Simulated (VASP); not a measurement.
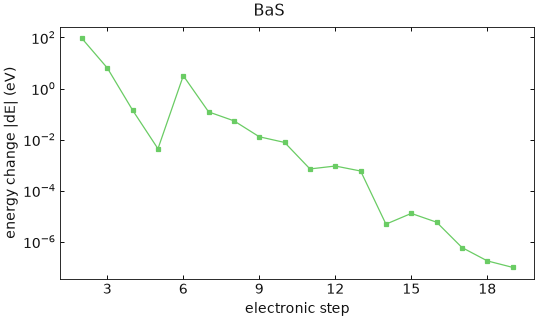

The plot shows the electronic steps of a calculation: energy change |dE|.

BaS (2 atoms in the cell), run with VASP.

INCAR
```
SIGMA = 0.010000
EDIFF = 1.00e-07
ALGO = Normal
METAGGA = R2SCAN
PREC = Accurate
IBRION = -1
ISIF = 2
ISMEAR = 0
NBANDS = 15
NELM = 120
NSW = 0
LASPH = .TRUE.
LCHARG = .FALSE.
LWAVE = .FALSE.
LREAL = .FALSE.
ISPIN = 2
MAGMOM = 2 2
ENCUT = 450
```

KPOINTS
```
KPOINTS created by Atomic Simulation Environment
0
Gamma
6 6 6
0 0 0
```

POSCAR
```
Ba S
 1.0000000000000000
     0.0000000000000000    3.6095087121999998    3.6095087121999998
     3.6095087121999998    0.0000000000000000    3.6095087121999998
     3.6095087121999998    3.6095087121999998    0.0000000000000000
 Ba  S
   1   1
Cartesian
  0.0000000000000000  0.0000000000000000  0.0000000000000000
  1.8047543560999997  1.8047543560999997  1.8047543560999997
```

### How did this run end?

The run converged; it took 19 steps. The energy change falls unevenly and jumps up by a factor of two or more twice on the way down, most sharply at step 6 (by about 3 orders of magnitude). The jump at step 6 comes where the charge density, held fixed for the first 5 steps, starts to be updated.

### What is the energy change at the start and at the end?

It starts near 90 and ends near 10⁻⁷ eV.

Cost: the VASP run behind this (2 atoms in its input) took 2.9 min (wall time) on one MPI rank of Intel Xeon Platinum 8488C. The command was `mpirun -np 1 vasp_std`. The host was shared, so the time is rough.
